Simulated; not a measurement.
# Li3Fe3P: from a guess to a relaxed structure, part 2 of 2

Where does this trial cell of Li3Fe3P go when cell and atoms are let free?

DFT PBE, scalar-relativistic, plane waves, PAW. Earlier steps stand in the parts before.

## Step 4: Relaxation on the finer mesh

The end of the coarse run is made exact in the group found at a tolerance of 0.06 Å and reduced to its primitive cell.

Input file input.yaml:

```yaml
crystal:
  lattice:
    - [4.649740768, 0.0, 0.0]
    - [0.0, 4.649740768, 0.0]
    - [0.0, 0.0, 4.649740768]
  atoms:
    - { symbol: Li, position: [0.5, 0.5, 0.0] }
    - { symbol: Li, position: [0.0, 0.5, 0.5] }
    - { symbol: Li, position: [0.5, 0.0, 0.5] }
    - { symbol: Fe, position: [0.5, 0.0, 0.0], spin: 3.11 }
    - { symbol: Fe, position: [0.0, 0.5, 0.0], spin: 3.11 }
    - { symbol: Fe, position: [0.0, 0.0, 0.5], spin: 3.11 }
    - { symbol: P, position: [0.5, 0.5, 0.5] }
basis:
  ecutwfc: 420
kpoints:
  mp_grid: { grid: [8, 8, 8] }
hamiltonian:
  xc: pbe
scf:
  occupations: { method: gaussian, width: 0.1 }
output:
  forces: true
  stress: true
  eigenvalues: true
  populations: true
  write_density: true
  write_potential: true
  elf: true
  volumetric_format: npy
magnetization:
  spin_polarized: true
relax:
  adjacent_minimum: "off"
  f_tol: 0.01
  max_steps: 80
  cell: { stress_tol: 0.05 }
```

Started as:

```
$ dft run input.yaml --threads 1 --pin off --max-ram 2048MiB --backend cpu --events-out ev --progress --plain --runs-dir out
```

The log of the run:

```text
Warning: RAYON_NUM_THREADS=1 ignored (pool sized by the plan → 1); use --threads N
Engine: dft, x86_64-unknown-linux-gnu
Pseudopotentials: kind: paw
Pseudopotential: Li, paw, valence charge 3, recommended cutoff 420 eV (normal), Li.paw
Pseudopotential: Fe, paw, valence charge 16, recommended cutoff 420 eV (normal), Fe.paw
Pseudopotential: P, paw, valence charge 5, recommended cutoff 420 eV (normal), P.paw
Functional definition: PBE
  parameter kappa = 0.804
  parameter beta = 0.06672455060314922
  exchange = pbe_x(kappa = kappa, mu = beta*pi^2/3)
  correlation = pbe_c(beta = beta)
Crystal: 7 atoms, lattice volume = 100.528 Å³
Basis set: ecut = 420 eV, 1935 PW (Γ), exchange–correlation on 64×64×64 points (8 copies of the dense FFT grid, shifted against one another)
Bands: 43, of which v1, the nominal top of the filled ones, is band 31 counted from 1 (30 counted from 0)
Symmetry: 48 space group operations
Space group: Pm-3m (ITA 221), of the structure as read, at distance tolerance 4.6e-5 Å
Magnetic group: BNS 221.92 (UNI 1594), of the structure as read, at distance tolerance 4.6e-5 Å
k-points: 35 of 512
Non-local potential: Li, projectors of the file, l = 0: 3, l = 1: 2, l = 2: 1
Non-local potential: Fe, projectors of the file, l = 0: 3, l = 1: 2, l = 2: 3, l = 3: 1
Non-local potential: P, projectors of the file, l = 0: 2, l = 1: 2, l = 2: 2
PAW form: soft (Blöchl's): semilocal exchange-correlation on the pseudo side does not see the compensation charge
PAW one-centre angular grid: Li, 110 points (default); XC on 64 Gauss nodes
PAW one-centre angular grid: Fe, 590 points (default); XC on 64 Gauss nodes
PAW one-centre angular grid: P, 110 points (default); XC on 64 Gauss nodes
Initial density: superposition of atomic densities (chi_scale 0.1, normalization cell, long waves kept (reshape's long-wave potential 0.01 eV rms))
Starting moments: Σ|m| = 9.33 μB on 3 of 7 sites
Initial wavefunctions: pseudopotential atomic-orbital guess
Functional: x = pbe(κ = 0.804, μ = 0.2195149727645171), c = pbe(β = 0.06672455060314922)
iter 1 solved again at ethr=1.18e-3 eV; its pass at ethr=3.10e-3 eV (dr2=7.34e-1 eV) is discarded
SCF iter   1: F=—  HF=-14802.897037 eV  |F-HF|=—  |Δ(HF+E_count)|=         —  Δρ=3.34e-2 (↑2.06e-2 ↓3.34e-2)  dr2=7.40e-1  dr2_m=4.73e-1  M=9.300 μB ∫|m|=9.559 μB  β_m=0.30  ethr=1.18e-3  ⟨swp⟩=1.2  Hψ=15578  notcnv=0
Mixer restart at iter 1: flushing history
preconditioner: auto → Kerker (q_TF=auto, 2.517 Å⁻¹)  [metal: Δε(μ)=0.007 eV  Ē_g=5.148 eV  σ=0.100 eV  W_gap=0.04  n_scr=26 (ndim 8)  ℏωp=21.0 eV  f_vac=0.000  D(μ)=6.38/eV (n_scr^D=80)]
spin=Collinear: Kerker preconditioning applied to the charge; magnetization (m = ρ↑ − ρ↓) channel mixes plain (no charge-response kernel on spin).
SCF iter   2: F=—  HF=-14803.448019 eV  |F-HF|=—  |Δ(HF+E_count)|=   5.51e-1  Δρ=2.57e-2 (↑1.58e-2 ↓2.57e-2)  dr2=5.10e-1  dr2_m=2.49e-1  M=9.215 μB ∫|m|=9.534 μB  β_m=0.65  ethr=1.18e-3  ⟨swp⟩=2.0  Hψ=3831  notcnv=0
SCF iter   3: F=—  HF=-14804.718213 eV  |F-HF|=—  |Δ(HF+E_count)|=    1.27e0  Δρ=7.97e-3 (↑7.97e-3 ↓6.41e-3)  dr2=5.24e-2  dr2_m=3.15e-2  M=8.848 μB ∫|m|=9.389 μB  β_m=0.77  ethr=8.22e-4  ⟨swp⟩=3.1  Hψ=6694  notcnv=0  defer=50
SCF iter   4: F=—  HF=-14804.713954 eV  |F-HF|=—  |Δ(HF+E_count)|=         —  Δρ=9.81e-3 (↑2.94e-3 ↓9.81e-3)  dr2=1.40e-1  dr2_m=1.39e-2  M=8.685 μB ∫|m|=9.244 μB  β_m=0.77  ethr=8.45e-5  ⟨swp⟩=2.1  Hψ=6049  notcnv=0  defer=200
Mixer restart at iter 4: flushing history
SCF iter   5: F=—  HF=-14804.749694 eV  |F-HF|=—  |Δ(HF+E_count)|=   3.57e-2  Δρ=9.39e-3 (↑9.39e-3 ↓4.60e-3)  dr2=1.07e-1  dr2_m=5.71e-3  M=8.680 μB ∫|m|=9.258 μB  β_m=0.62  ethr=8.45e-5  ⟨swp⟩=2.3  Hψ=5861  notcnv=0  defer=204
SCF iter   6: F=—  HF=-14804.713429 eV  |F-HF|=—  |Δ(HF+E_count)|=   3.63e-2  Δρ=2.31e-3 (↑1.15e-3 ↓2.31e-3)  dr2=8.06e-3  dr2_m=1.96e-3  M=8.658 μB ∫|m|=9.234 μB  β_m=0.78  ethr=8.45e-5  ⟨swp⟩=2.0  Hψ=6172  notcnv=0  defer=165
SCF iter   7: F=—  HF=-14804.713378 eV  |F-HF|=—  |Δ(HF+E_count)|=   5.08e-5  Δρ=4.93e-4 (↑4.93e-4 ↓4.05e-4)  dr2=1.16e-3  dr2_m=1.04e-5  M=8.648 μB ∫|m|=9.231 μB  β_m=0.89  ethr=1.30e-5  ⟨swp⟩=2.0  Hψ=3977  notcnv=0  defer=188
SCF iter   8: F=—  HF=-14804.713170 eV  |F-HF|=—  |Δ(HF+E_count)|=   2.07e-4  Δρ=3.04e-4 (↑1.19e-4 ↓3.04e-4)  dr2=1.98e-4  dr2_m=1.54e-5  M=8.650 μB ∫|m|=9.232 μB  β_m=0.94  ethr=1.88e-6  ⟨swp⟩=2.0  Hψ=3865  notcnv=0  defer=187
SCF iter   9: F=—  HF=-14804.713203 eV  |F-HF|=—  |Δ(HF+E_count)|=   3.31e-5  Δρ=1.29e-4 (↑5.92e-5 ↓1.29e-4)  dr2=3.35e-5  dr2_m=1.93e-6  M=8.647 μB ∫|m|=9.229 μB  β_m=0.97  ethr=3.19e-7  ⟨swp⟩=2.0  Hψ=3933  notcnv=0  defer=188
SCF iter  10: F=—  HF=-14804.713183 eV  |F-HF|=—  |Δ(HF+E_count)|=   2.08e-5  Δρ=2.13e-5 (↑2.03e-5 ↓2.13e-5)  dr2=2.98e-6  dr2_m=4.26e-8  M=8.646 μB ∫|m|=9.228 μB  β_m=0.99  ethr=5.41e-8  ⟨swp⟩=2.0  Hψ=3978  notcnv=0  defer=188
SCF iter  11: F=—  HF=-14804.713182 eV  |F-HF|=—  |Δ(HF+E_count)|=   4.78e-7  Δρ=1.56e-5 (↑8.55e-6 ↓1.56e-5)  dr2=4.60e-7  dr2_m=1.97e-8  M=8.647 μB ∫|m|=9.228 μB  β_m=0.99  ethr=4.81e-9  ⟨swp⟩=2.0  Hψ=4153  notcnv=0  defer=188
SCF iter  12: F=—  HF=-14804.713182 eV  |F-HF|=—  |Δ(HF+E_count)|=   1.04e-7  Δρ=3.63e-6 (↑3.63e-6 ↓3.30e-6)  dr2=5.16e-8  dr2_m=5.02e-9  M=8.647 μB ∫|m|=9.228 μB  β_m=1.00  ethr=7.42e-10  ⟨swp⟩=2.0  Hψ=3906  notcnv=0  defer=188
SCF iter  13: F=-14804.713182 eV  HF=-14804.713182 eV  |F-HF|=2.06e-8  |Δ(HF+E_count)|=   2.22e-8  Δρ=3.62e-6 (↑1.24e-6 ↓3.62e-6)  dr2=2.46e-8  dr2_m=1.61e-9  M=8.647 μB ∫|m|=9.228 μB  ethr=8.32e-11  ⟨swp⟩=12.1  Hψ=21833  notcnv=0
SCF 1 converged in 13 iterations: F = -14804.713182 eV  dr2 = 2.46e-8
relax step   1: F+E_penalty+E_count = -14804.71318220 eV  Δ(F+E_penalty+E_count) = +0.000e0 eV  max|allowed force component| = 3.825e-29 eV/Å  Δτ_max = 0.0000 Å  P = -0.121 GPa  Ω = 100.528 Å³  (13 SCF iters, dr2 threshold 1.00e-7 eV, accepted)
[... 14 lines left out ...]
relax step   2: F+E_penalty+E_count = -14804.71328577 eV  Δ(F+E_penalty+E_count) = -1.036e-4 eV  max|allowed force component| = 1.813e-29 eV/Å  Δτ_max = 0.0000 Å  P = -0.076 GPa  Ω = 100.406 Å³  energy of the carried Pulay correction = +2.881e-5 eV  (7 SCF iters, dr2 threshold 3.64e-8 eV, accepted)
[... 12 lines left out ...]
relax step   3: F+E_penalty+E_count = -14804.71338357 eV  Δ(F+E_penalty+E_count) = -9.780e-5 eV  max|allowed force component| = 9.717e-29 eV/Å  Δτ_max = 0.0000 Å  P = +0.000 GPa  Ω = 100.199 Å³  energy of the carried Pulay correction = +7.771e-5 eV  (8 SCF iters, dr2 threshold 1.44e-8 eV, accepted)
[... 10 lines left out ...]
relax step   4: F+E_penalty+E_count = -14804.71331081 eV  Δ(F+E_penalty+E_count) = +7.277e-5 eV  max|allowed force component| = 7.348e-29 eV/Å  Δτ_max = 0.0000 Å  P = +0.000 GPa  Ω = 100.199 Å³  stress off target by 3.04e-4 GPa  SCF on the basis re-selected at this cell (its energy is not comparable with the rows above)  (6 SCF iters)
basis re-selected at this cell: Δ(F+E_penalty+E_count) = +7.277e-5 eV, ΔP = +0.000 GPa vs the last step (what re-selecting the basis moved, of the pressure what is left beyond the Pulay correction that the steps carried, after the strain that the cell walked since its last selection, with what the two solves' SCF thresholds leave and, on support functions, any second-order correction that the steps lacked; it is no measure of the basis error at this ecutwfc). This SCF's stress stands 3.04e-4 GPa from its target on what of the cell is left free (relax.cell.stress_tol is 5.00e-2 GPa) and its largest allowed force component is 7.35e-29 eV/Å (relax.f_tol is 1.00e-2 eV/Å): within both
SCF converged after 6 iterations
Magnetization: 8.6308 μB (35.3154 up, 26.6846 down)
Absolute magnetization: 9.2149 μB (∫|ρ↑−ρ↓|, with the PAW one-centre terms)
Spin contamination: 0.3248 ħ² per cell (⟨S²⟩ above its minimum at these occupations)
Per-site moments (μB) at R_I (Å): [(-0.021462040584104624, 0.9579633221973307), (-0.02146204058410388, 0.9579633221973307), (-0.021462040584104614, 0.9579633221973307), (2.7881530219877035, 0.9579633221973307), (2.788153021987706, 0.9579633221973307), (2.7881530219877035, 0.9579633221973307), (0.08391585835989959, 0.9579633221973307)]
Free energy (F): -14804.713311 eV
Harris-Foulkes:  -14804.713311 eV  (|F-HF|=2.91e-11)
Internal energy: -14804.688424 eV  (E = F + TS)
E sigma→0 (E₀):  -14804.700867 eV
Entropy (-TS):   -0.024887 eV (-3.555 meV/atom)
Fermi energy:    8.628245 eV
--- Per-component energies (eV) ---
  E_band       = -1305.303523
  E_kinetic    = 1176.868921
  E_local      = -9380.051021  (includes V_loc(G=0)·N_el)
  E_nonlocal   = 622.483913
  E_hartree    = 3896.663663
  E_xc         = -436.775826
  E_vxc        = -543.219856  (∫ρ·V_xc dr)
  E_paw        = -4751.160063  (= ΣΔE_a)
  E_vpaw       = -974.715310  (= ΣTr[D̂ρ^β])
  E_aug_tail   = 0.003141  (compensation charges beyond the density's cutoff)
  E_ewald      = -5932.721150
  E_smearing   = -0.024887  (= −TS)
  E_closure    = 0.000000  (closes the sum)
  Σ components = -14804.713311   (vs F -14804.713311, Δ=0.00e0)
--- Forces (eV/Å), atoms counted from 1 ---
  atom   1  Li     0.00000000    -0.00000000    -0.00000000
  atom   2  Li     0.00000000     0.00000000    -0.00000000
  atom   3  Li    -0.00000000     0.00000000     0.00000000
  atom   4  Fe     0.00000000    -0.00000000    -0.00000000
  atom   5  Fe    -0.00000000     0.00000000    -0.00000000
  atom   6  Fe     0.00000000     0.00000000     0.00000000
  atom   7  P      0.00000000    -0.00000000    -0.00000000
  max |Σ_I F_I| component: 7.47e-29 eV/Å
--- Stress (GPa, compression-positive) ---
        0.000304      -0.000000       0.000000
       -0.000000       0.000304       0.000000
        0.000000       0.000000       0.000304
  P = ⅓ Tr σ = 0.0003 GPa (0.003 kbar)
--- Band table (eV; the first three rows and the last of 70) ---
  k-point 0 ↑: bands = ["-79.9222", "-79.9206", "-79.9206", "-46.2811", "-46.2811", "-46.2811", "-45.8588", "-45.8588", "-45.8588", "-45.8573", "-45.8573", "-45.8573", "-36.9146", "-36.9033", "-36.9033", "-1.9265", "4.5104", "5.1272", "5.1272", "5.1272", "5.4753", "5.4753", "5.4753", "5.9019", "5.9019", "5.9671", "6.0432", "6.0432", "6.0432", "6.3510", "6.3510", "6.7584", "6.7584", "6.7584", "7.0425", "10.9489", "10.9489", "11.3848", "11.3848", "11.3848", "13.1009", "13.1009", "13.1009"]
[... 3 lines left out ...]
--- Relaxed structure (3 steps of the walk, 3 accepted, 1 SCFs on fresh bases) ---
  F+E_penalty+E_count = -14804.71331081 eV   max|allowed force component| = 7.348e-29 eV/Å   (the final SCF, on the basis selected at the relaxed cell)
  cell:  # Å, volume = 100.1993 Å³
    - [4.644670653077968, -8.024708101613483e-35, -1.2839532962581572e-34]
    - [-8.024708101613483e-35, 4.644670653077968, 1.0030885127016853e-36]
    - [0.0, 1.0030885127016853e-36, 4.644670653077968]
  atoms:
    - { symbol: Li, position: [0.49999999999999994, 0.49999999999999994, -4.5746314020177975e-39] }
    - { symbol: Li, position: [1.0112343162635237e-38, 0.49999999999999994, 0.49999999999999994] }
    - { symbol: Li, position: [0.49999999999999994, 2.467893184396023e-39, 0.49999999999999994] }
    - { symbol: Fe, position: [0.49999999999999994, -2.7237114195433557e-38, 2.1669307361535648e-39] }
    - { symbol: Fe, position: [-2.6966248167230014e-38, 0.49999999999999994, 4.815401419633233e-40] }
    - { symbol: Fe, position: [-1.0112342689949168e-38, 6.470695315057818e-39, 0.49999999999999994] }
    - { symbol: P, position: [0.49999999999999994, 0.49999999999999994, 0.49999999999999994] }
--- Löwdin populations: 7 sites ---
  site symbol       q [e]    m [muB]
     0     Li      2.4854     0.0033
     1     Li      2.4854     0.0033
     2     Li      2.4854     0.0033
     3     Fe     15.8117     2.9312
     4     Fe     15.8117     2.9312
     5     Fe     15.8117     2.9312
     6      P      6.0214     0.1643
  spilling = 0.017539 (of n_electrons = 62.000000)
```

Run time: 2 min. Hardware: 1 thread of Intel Xeon Platinum 8488C (Sapphire Rapids), shared host; peak memory 0.6 GiB.

The steps of the relaxation:

| step | E - E(step 1) (eV/cell) | largest force component (eV/Å) | pressure (GPa) | volume (Å³) |
| --- | --- | --- | --- | --- |
| 1 | 0.0000 | 0.0000 | -0.12 | 100.53 |
| 2 | -0.0001 | 0.0000 | -0.08 | 100.41 |
| 3 | -0.0002 | 0.0000 | 0.00 | 100.20 |
| 4 | -0.0001 | 0.0000 | 0.00 | 100.20 |

Step 1 is the start. Step 4 repeats the geometry before it on a plane-wave basis chosen anew for that cell, so its energy need not be comparable with the rows above.

|  | before | after | change |
| --- | --- | --- | --- |
| a (Å) | 4.650 | 4.645 | -0.1 % |
| b (Å) | 4.650 | 4.645 | -0.1 % |
| c (Å) | 4.650 | 4.645 | -0.1 % |
| volume (Å³/atom) | 14.36 | 14.31 | -0.3 % |
| shortest distance (Å) | 2.325 | 2.322 | -0.1 % |
| space group (0.01 Å) | Pm-3m | Pm-3m | same |

Forces and stress were held to the start's 48 operations: a distortion of lower symmetry was not tested.

By site:

```tsv
atom	moment in the atom's sphere (μB)	Löwdin electrons
Li1	-0.02	2.49
Li2	-0.02	2.49
Li3	-0.02	2.49
Fe4	2.79	15.81
Fe5	2.79	15.81
Fe6	2.79	15.81
P7	0.08	6.02
```

The Löwdin counts miss 1.09 of the 62 electrons, which the atomic orbitals do not span, so they are no charges.

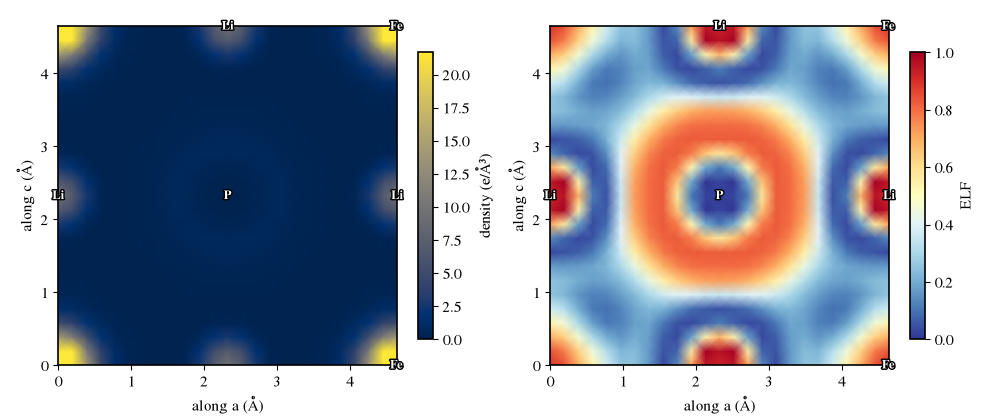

Density (left) and ELF (right) in a lattice plane of the grid's cell (edges 4.64 and 4.64 Å, at 0.500 of the third edge), which holds Li and Fe and P. Only atoms in the plane are labelled; the density scale stops at 21.67 e/Å³. Both are smooth fields of the valence electrons: close to the nuclei they are not physical.

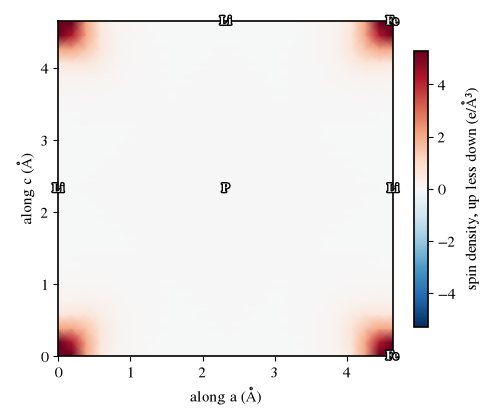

Spin density in a lattice plane of the grid's cell (edges 4.64 and 4.64 Å, at 0.500 of the third edge), which holds Li and Fe and P.

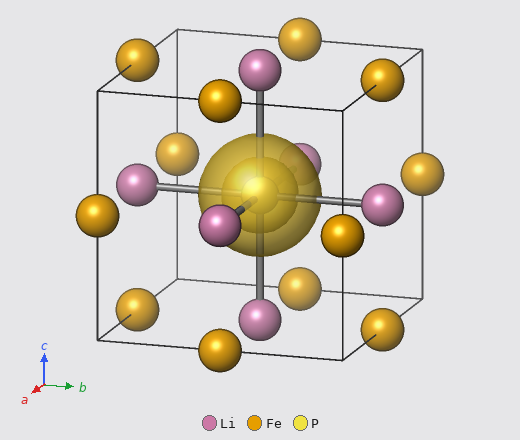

Surface of ELF = 0.77, drawn in one cell.

The highest ELF values outside the cores: 0.83 in the shell around P, 0.9 Å from P.

## Step 5: Changing settings: xc lda, scf.algorithm density_mixing

Input file input.yaml:

```yaml
crystal:
  lattice:
    - [4.6446706531, 0.0, 0.0]
    - [0.0, 4.6446706531, 0.0]
    - [0.0, 0.0, 4.6446706531]
  atoms:
    - { symbol: Li, position: [0.5, 0.5, 0.0] }
    - { symbol: Li, position: [0.0, 0.5, 0.5] }
    - { symbol: Li, position: [0.5, 0.0, 0.5] }
    - { symbol: Fe, position: [0.5, 0.0, 0.0], spin: 3.11 }
    - { symbol: Fe, position: [0.0, 0.5, 0.0], spin: 3.11 }
    - { symbol: Fe, position: [0.0, 0.0, 0.5], spin: 3.11 }
    - { symbol: P, position: [0.5, 0.5, 0.5] }
basis:
  ecutwfc: 420
kpoints:
  mp_grid: { grid: [8, 8, 8] }
hamiltonian:
  xc: lda
scf:
  occupations: { method: gaussian, width: 0.1 }
  algorithm: density_mixing
output:
  forces: true
  eigenvalues: true
  stress: true
magnetization:
  spin_polarized: true
```

Started as:

```
$ dft run input.yaml --threads 1 --pin off --max-ram 2048MiB --backend cpu --events-out ev --progress --plain --runs-dir out
```

The log of the run (excerpt; [...] marks lines left out):

```text
Warning: RAYON_NUM_THREADS=1 ignored (pool sized by the plan → 1); use --threads N
[...]
Pseudopotentials: kind: paw
Pseudopotential: Li, paw, valence charge 3, recommended cutoff 420 eV (normal), Li.paw
Pseudopotential: Fe, paw, valence charge 16, recommended cutoff 420 eV (normal), Fe.paw
Pseudopotential: P, paw, valence charge 5, recommended cutoff 420 eV (normal), P.paw
Functional definition: SPW92
[...]
Crystal: 7 atoms, lattice volume = 100.199 Å³
Basis set: ecut = 420 eV, 1935 PW (Γ)
Bands: 43, of which v1, the nominal top of the filled ones, is band 31 counted from 1 (30 counted from 0)
Symmetry: 48 space group operations
Space group: Pm-3m (ITA 221), of the structure as read, at distance tolerance 4.6e-5 Å
Magnetic group: BNS 221.92 (UNI 1594), of the structure as read, at distance tolerance 4.6e-5 Å
k-points: 35 of 512
[...]
Starting moments: Σ|m| = 9.33 μB on 3 of 7 sites
[...]
Magnetization: 8.3546 μB (35.1773 up, 26.8227 down)
Absolute magnetization: 8.8056 μB (∫|ρ↑−ρ↓|, with the PAW one-centre terms)
Spin contamination: 0.2805 ħ² per cell (⟨S²⟩ above its minimum at these occupations)
[...]
Free energy (F): -14582.948506 eV
[...]
E sigma→0 (E₀):  -14582.936131 eV
Entropy (-TS):   -0.024751 eV (-3.536 meV/atom)
Fermi energy:    8.223837 eV
[...]
--- Forces (eV/Å), atoms counted from 1 ---
  atom   1  Li     0.00000000    -0.00000000    -0.00000000
  atom   2  Li     0.00000000     0.00000000    -0.00000000
  atom   3  Li    -0.00000000    -0.00000000    -0.00000000
  atom   4  Fe     0.00000000    -0.00000000    -0.00000000
  atom   5  Fe     0.00000000    -0.00000000    -0.00000000
  atom   6  Fe     0.00000000     0.00000000    -0.00000000
  atom   7  P      0.00000000    -0.00000000     0.00000000
[...]
--- Stress (GPa, compression-positive) ---
       -6.249817       0.000000      -0.000000
        0.000000      -6.249817       0.000000
       -0.000000       0.000000      -6.249817
  P = ⅓ Tr σ = -6.2498 GPa (-62.498 kbar)
--- Band table (eV; the first three rows and the last of 70) ---
[...]
```

Wall time 20 s (1 thread of Intel Xeon Platinum 8488C (Sapphire Rapids), shared host); peak memory 0.57 GiB.

```tsv
run	ending	energy change	pressure (GPa)	gap (eV)	abs. moment (μB)	force (eV/Å)	cycles	time
step 4	converged	-	0.0	0.00	9.21	0.00	-	2 min
variant	converged	not comparable	-6.2	0.00	8.81	0.00	13	20 s
```

A change of functional puts the total energy on another scale; the pressure goes from 0.0 to -6.2 GPa and the absolute moment goes from 9.21 to 8.81 μB. At this fixed cell a lower pressure means that this functional prefers a smaller volume than the reference.

## Step 6: Results

This closing draws on all 2 parts. Changes of volume or cell count from the first structure of part 1.

```
                              quantity                                                                      value
symmetry at the end (tolerance 0.05 Å)                                                space group Pm-3m (No. 221)
                     conventional cell  a = 4.645 Å, b = 4.645 Å, c = 4.645 Å, α = 90.00°, β = 90.00°, γ = 90.00°
                                volume                                                              14.31 Å³/atom
     energy over the elements, black P                                                              +0.93 eV/atom
                       gap on the mesh                                                               none (metal)
                          total moment                                                               8.63 μB/cell
```

In words: The space group Pm-3m (No. 221) is kept, and the volume per atom grows by 12.5 % from the first guess. With a positive formation energy it can't be a ground state. No finished test with a distortion of lower symmetry is shown, so the end may be a saddle point. Other magnetic orders were not searched.
